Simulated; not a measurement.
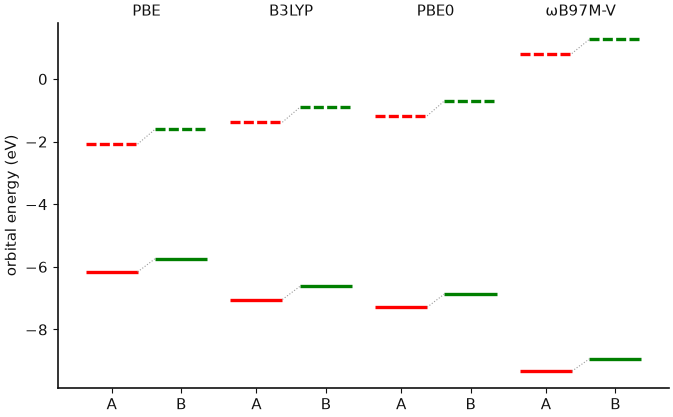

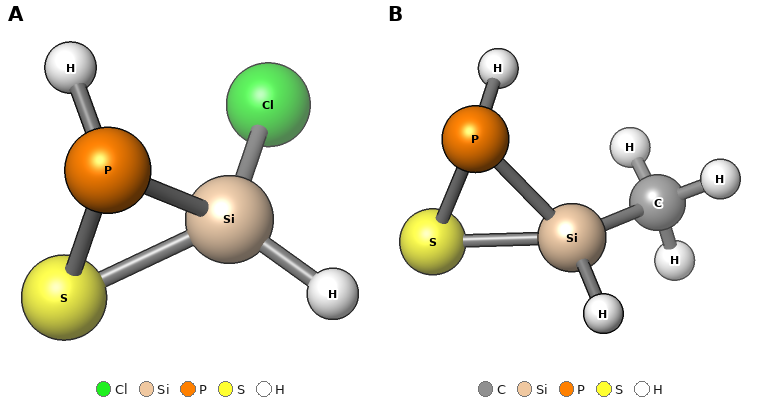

One change: A, SiPH₂SCl (SMILES Cl[Si@H]1PS1), becomes B, CH₅PSSi (SMILES C[Si@H]1PS1). Cl on Si is replaced by CH₃. HOMO (solid) and LUMO (dashed) computed in def2-TZVPP at PBE0-D4/def2-TZVP geometries, both minima by their frequencies, gas phase. Empty levels above zero depend strongly on the basis.

Q: What does the change do to HOMO and LUMO?

A: PBE: the HOMO rises by 0.42 eV, the LUMO rises by 0.47 eV, and the separation goes from 4.08 to 4.13 eV. B3LYP: the HOMO rises by 0.42 eV, the LUMO rises by 0.47 eV, and the separation goes from 5.66 to 5.72 eV. PBE0: the HOMO rises by 0.42 eV, the LUMO rises by 0.48 eV, and the separation goes from 6.11 to 6.17 eV. ωB97M-V: the HOMO rises by 0.39 eV, the LUMO rises by 0.45 eV, and the separation goes from 10.15 to 10.21 eV.

Q: Do the functionals agree on the effect?

A: They agree on the direction for both levels; the HOMO shift lies between 0.39 and 0.42 eV and the LUMO shift between 0.45 and 0.48 eV, while the separations themselves differ by up to 6.1 eV between functionals.
